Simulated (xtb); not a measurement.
# CH8OSeSi2 (SMILES O[SiH]([SeH])C[SiH3]) at GFN1-xTB

What is the energy change on altering one bond length of CH8OSeSi2 at GFN1-xTB? 

The results are computed with xtb 6.7.1.

16 further runs of the same task are left out: 16 set aside as unsound or not needed.

### Step 1. Starting point

The species is CH8OSeSi2 (13 atoms), meant as a singlet with charge 0. As SMILES, `O[SiH]([SeH])C[SiH3]`. The shape comes from GFN2-xTB, which is rough for such elements, and wasn't checked as a minimum. This is one conformer, not always the lowest.

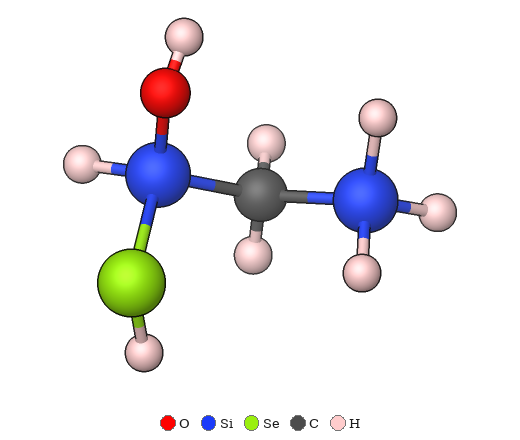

Viewed from a chosen angle; oxygen red, silicon blue, selenium green, carbon dark grey, hydrogen pink.

### Step 2. Energy and gradient at GFN1-xTB

Contents of xcontrol:

```
$chrg 0
$spin 0
$end
```

Contents of mol.coord:

```
$coord
      1.117943078067      0.231056813258      4.064574126935  o
      0.497564888614     -1.765438837409      1.826514785757  si
      4.485945258204     -2.485632360765      0.379608183915  se
     -1.656590612631     -0.448110755933     -0.717755776655  c
     -0.681302959711      2.742427243841     -2.076903497270  si
     -0.180601125730      1.112047132559      4.943504644760  h
     -0.523794287224     -4.105656772884      2.897441477844  h
      3.706697793453     -3.810254785083     -1.861493616324  h
     -3.556143313105     -0.295761035765      0.063400311481  h
     -1.783977050692     -1.814552819388     -2.251627574753  h
     -0.603427346116      4.613199415436     -0.035451262098  h
      1.781180256027      2.530305486351     -3.307134101663  h
     -2.603475681897      3.496390173044     -3.924639907407  h
$end
```

The run is started by

```console
$ xtb -I xcontrol --grad --json --gfn1 -- mol.coord > mol.out 2> xtb.err
```

Output:

```text
* xtb version 6.7.1
[...]
[WARNING] Please study the warnings concerning your input carefully
-1- prog_main_parseArguments: The use of '--gfn1' is discouraged, please use '--gfn 1' next time
########################################################################
[...]
          :  # basis functions                  54          :
[...]
          :  # electrons                        32          :
[...]
          :  Hamiltonian                  GFN1-xTB          :
[...]
          :  net charge                          0          :
          :  unpaired electrons                  0          :
[...]
   *** convergence criteria satisfied after 10 iterations ***
[...]
         ::                     SUMMARY                     ::
         :::::::::::::::::::::::::::::::::::::::::::::::::::::
         :: total energy             -18.304272530878 Eh    ::
         :: gradient norm              0.052660127528 Eh/a0 ::
         :: HOMO-LUMO gap              5.149159195667 eV    ::
         ::.................................................::
         :: SCC energy               -18.441275631624 Eh    ::
         :: -> electrostatic           0.041080530573 Eh    ::
         :: repulsion energy           0.142878849645 Eh    ::
         :: dispersion energy         -0.005875748900 Eh    ::
         :: halogen bond corr.         0.000000000000 Eh    ::
         :: add. restraining           0.000000000000 Eh    ::
         :: total charge               0.000000000000 e     ::
         :::::::::::::::::::::::::::::::::::::::::::::::::::::
[...]
        16        2.0000           -0.3787355             -10.3059 (HOMO)
        17                         -0.1895073              -5.1568 (LUMO)
[...]
     #   Z sym  total        # sym  WBO       # sym  WBO       # sym  WBO
 ---------------------------------------------------------------------------
     1   8 o    2.247 --     2 si   1.377     6 h    0.833
     2  14 si   4.800 --     1 o    1.377     3 se   1.277     4 c    0.953
                             7 h    0.924     5 si   0.120
     3  34 se   2.316 --     2 si   1.277     8 h    0.954
     4   6 c    3.940 --     5 si   1.073     2 si   0.953    10 h    0.896
                             9 h    0.893
     5  14 si   4.139 --     4 c    1.073    12 h    0.936    11 h    0.935
                            13 h    0.934     2 si   0.120
     6   1 h    0.871 --     1 o    0.833
     7   1 h    0.992 --     2 si   0.924
     8   1 h    1.002 --     3 se   0.954
     9   1 h    0.998 --     4 c    0.893
    10   1 h    0.998 --     4 c    0.896
[...]
          | TOTAL ENERGY              -18.304272530878 Eh   |
          | GRADIENT NORM               0.052660127528 Eh/α |
          | HOMO-LUMO GAP               5.149159195667 eV   |
           -------------------------------------------------
[...]
```

Standard error:

```text
normal termination of xtb
```

It took 0.038 s on 1 thread of Intel Xeon 6975P-C (Granite Rapids), shared host.

### Step 3. The distorted shape at the same level

Contents of detailed.inp:

```
$chrg 0
$spin 0
$end
```

Contents of mol.xyz:

```xyz
13
CH8OSeSi2
O      0.67265800     0.30802000     2.06587800
Si     0.34436800    -0.74848000     0.88154800
Se     2.45492800    -1.12959000     0.11587800
C     -0.79556200    -0.05138000    -0.46482200
Si    -0.27946200     1.63698000    -1.18405200
H     -0.01450200     0.77422000     2.53098800
H     -0.27718000    -2.17262000     1.53326000
H      2.04256800    -1.83055000    -1.07006200
H     -1.80076200     0.02924000    -0.05145200
H     -0.86297200    -0.77447000    -1.27651200
H     -0.23825200     2.62695000    -0.10376200
H      1.02362800     1.52473000    -1.83506200
H     -1.29663200     2.03596000    -2.16183200
```

The run is started by

```console
$ xtb mol.xyz --json --gfn1 -I detailed.inp --grad > xtb.out
```

Output, shortened:

```text
* xtb version 6.7.1
[...]
[WARNING] Please study the warnings concerning your input carefully
-1- prog_main_parseArguments: The use of '--gfn1' is discouraged, please use '--gfn 1' next time
########################################################################
[...]
          :  # basis functions                  54          :
[...]
          :  # electrons                        32          :
[...]
          :  Hamiltonian                  GFN1-xTB          :
[...]
          :  net charge                          0          :
          :  unpaired electrons                  0          :
[...]
   *** convergence criteria satisfied after 10 iterations ***
[...]
         ::                     SUMMARY                     ::
         :::::::::::::::::::::::::::::::::::::::::::::::::::::
         :: total energy             -18.292706725491 Eh    ::
         :: gradient norm              0.077334194068 Eh/a0 ::
         :: HOMO-LUMO gap              5.120495508916 eV    ::
         ::.................................................::
         :: SCC energy               -18.422647536270 Eh    ::
         :: -> electrostatic           0.041528656716 Eh    ::
         :: repulsion energy           0.135817522326 Eh    ::
         :: dispersion energy         -0.005876711547 Eh    ::
         :: halogen bond corr.         0.000000000000 Eh    ::
         :: add. restraining           0.000000000000 Eh    ::
         :: total charge              -0.000000000000 e     ::
         :::::::::::::::::::::::::::::::::::::::::::::::::::::
[...]
        16        2.0000           -0.3802250             -10.3464 (HOMO)
        17                         -0.1920502              -5.2260 (LUMO)
[...]
          | TOTAL ENERGY              -18.292706725491 Eh   |
          | GRADIENT NORM               0.077334194068 Eh/α |
          | HOMO-LUMO GAP               5.120495508916 eV   |
           -------------------------------------------------
[...]
```

Standard error:

```text
normal termination of xtb
```

It took 0.038 s on 1 thread of Intel Xeon 6975P-C (Granite Rapids), shared host.

### Step 4. Summary of results

Level: GFN1-xTB.

| quantity | value |
| --- | --- |
| first shape: total energy | -18.30427 Eh |
| first shape: dipole moment | 2.96 D |
| first shape: HOMO energy | -10.31 eV |
| first shape: LUMO energy | -5.16 eV |
| first shape: HOMO–LUMO gap | 5.15 eV |
| first shape: dispersion energy | -15.43 kJ/mol |
| first shape: largest force on an atom | 2.161 eV/Å |
| distorted shape: total energy | -18.29271 Eh |
| distorted shape: dipole moment | 2.73 D |
| distorted shape: HOMO energy | -10.35 eV |
| distorted shape: LUMO energy | -5.23 eV |
| distorted shape: HOMO–LUMO gap | 5.12 eV |
| distorted shape: dispersion energy | -15.43 kJ/mol |
| distorted shape: largest force on an atom | 2.808 eV/Å |
| energy change with the Si2–H7 bond stretched from 1.465 to 1.685 Å | 0.315 eV |

In words: With the Si2–H7 bond stretched from 1.465 to 1.685 Å the energy rises by 0.31 eV (30.4 kJ/mol). The first shape isn't relaxed at this level, so the change isn't measured from a minimum. The largest force (first shape) is 2.16 eV/Å: the shape isn't a stationary point for this species at this level. Mulliken charges (first shape) run from -0.51 on O1 to +0.37 on H6.
